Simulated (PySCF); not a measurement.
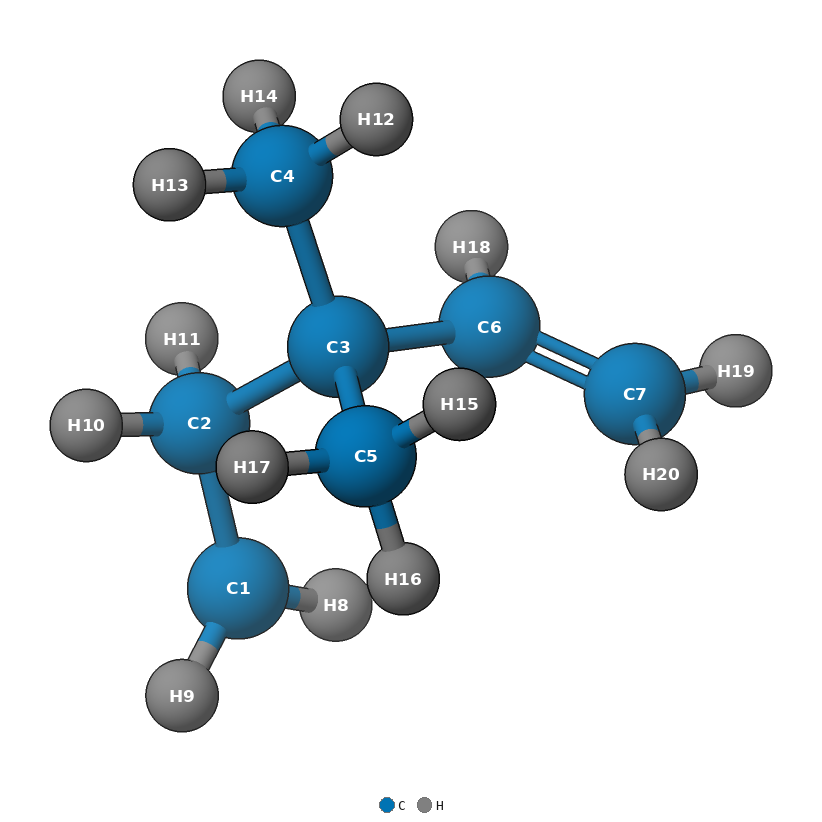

The species is neutral and a spin doublet. The geometry was computed by an optimisation with GFN2-xTB. No frequency run is at hand to confirm it as a minimum. Level of theory: UKS B3LYP, pcH-1 on C H, non-relativistic (PySCF 2.14.0). Fermi-contact and spin-dipolar terms alone, no spin-orbit part.

> Which nucleus has the largest dipolar (anisotropic) hyperfine coupling?

13C at C1: principal values −80.9, −80.1, 160.9 MHz.

List the isotropic and dipolar parts for the nuclei with the largest dipolar parts, one of each equivalent set.

```csv
atom,isotope,a_iso (MHz),dipolar part (MHz)
C1,13C,91.8,"−80.9, −80.1, 160.9"
H9,1H,−63.2,"−39.4, 0.1, 39.2"
H8,1H,−62.3,"−38.8, −0.4, 39.2"
C3,13C,66.9,"−7.1, −6.4, 13.5"
H11,1H,84.5,"−5.3, −4.3, 9.6"
H10,1H,7.6,"−5.2, −4.0, 9.2"
H16,1H,0.5,"−5.9, −3.1, 9.0"
H17,1H,0.6,"−2.1, −1.7, 3.8"
```

The PySCF run behind this (20 atoms in its input) took 80 s on one thread of Arm Neoverse V1, with a peak memory of 0.98 GiB. The host was shared with other jobs, which can slow a run.
